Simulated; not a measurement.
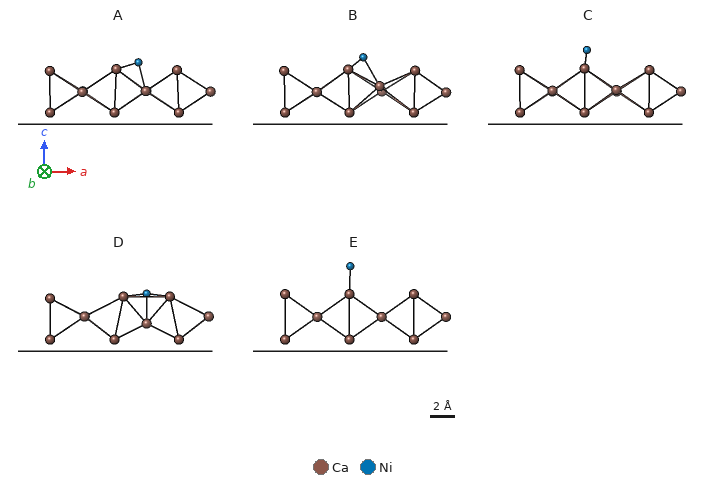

5 geometries from one constrained relaxation of a slab of composition Ca18Ni, in shuffled order. Style: ball-and-stick. Shown: the cell of the calculation, outlined in the plane, without the vacuum (origin shifted), along the b axis.

It is Ni on Ca(110), set down by a guess. The run was meant to prepare an end point of a later path (adatom hop) calculation, from a guessed geometry; whether the relaxed structure still is that end point isn't judged here. 6 atoms are held fixed.

Method: DFT PBEsol, scalar-relativistic, plane waves, PAW. Set-up: plane-wave cutoff 420 eV; k-point mesh 1 × 2 × 1; occupations fermi dirac; smearing width 0.1 eV; collinear spin; atoms relaxed in a fixed cell; force threshold 0.03 eV/Å; at most 60 steps.

> Put them in the order of the run, from the start to the converged end.

E, C, B, A, D. They are steps 0, 5, 11, 16, 23, at +2.943 eV per cell of the calculation, +1.924 eV per cell of the calculation, +1.283 eV per cell of the calculation, +0.810 eV per cell of the calculation relative to the last. The atom that moves furthest is the Ni atom (3.61 Å at 49° to the normal (−c side)). By element the largest moves are Ni 3.61 Å, Ca 0.82 Å. The cell stays as it was. Among the contacts that change: Ca–Ni 6.359 → 2.755 Å, Ca–Ni 6.313 → 2.755 Å, Ca–Ni 5.169 → 2.594 Å, Ca–Ca 5.580 → 4.017 Å. New near contacts form, among them: Ca–Ni (5.17 → 2.59 Å), Ca–Ni (6.31 → 2.75 Å), Ca–Ni (6.36 → 2.75 Å). Bond angles that change, for instance: Ca–Ni–Ca 78.3° → 85.4°. After 22 accepted moves (23 points after the start) the energy has fallen by 2.943 eV per cell of the calculation. Largest force component left free by the constraints: 1.1 eV/Å at the start, 0.0056 eV/Å at the end. 1 step only repeated the SCF at the same geometry. The program noted that the starting moments weren't kept. Cost: 2.7 min on 4 threads of AMD EPYC 9R45 96-Core Processor (Zen 5) (shared host), peak memory 3.9 GiB.

Limits of the set-up: the k-point mesh may be coarse for a cell with partly filled bands; the periodic images lie only 7.9 Å apart, so the values are limited by the cell's size.
